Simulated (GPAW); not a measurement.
# Eigenchannels: Sc chain with an Au atom on top of one atom

The transmission of a Sc chain with an Au atom on top of one atom is taken apart here into eigenchannels, independent ways through the junction (PBE in GPAW, DZP basis). They are numbered by size at each energy, so that one number can stand for different waves at different energies. At some energies further channels pass something, which are left out here. The atoms stand where they were built, without relaxation. Spin–orbit coupling is left out. Both spins are treated alike.

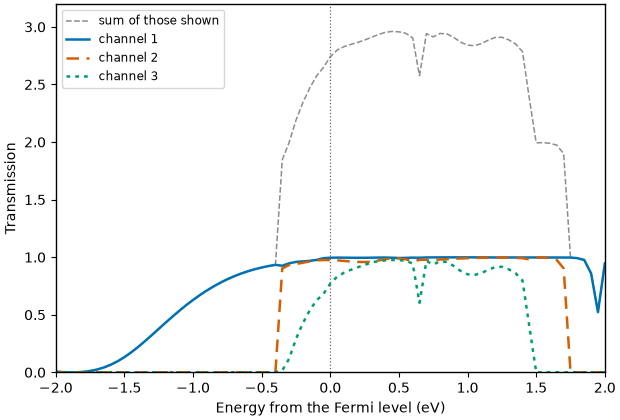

At the Fermi level channel 1, channel 2 and channel 3 pass 1.00, 0.97 and 0.77 of an electron wave for each spin. In this window channel 2 passes more than a tenth only between −0.35 and 1.70 eV. The leads are straight, evenly spaced chains, which a free chain of such atoms needn't be.

Unless a measurement is named, the values are calculated.

Run time: 2.6 min on 1 thread of Arm Neoverse V2, shared host (GPAW, transmission, PBE, LCAO, Sc13Au, 14 atoms, k-mesh 1×1×2, basis dzp, transverse mesh 1×1).
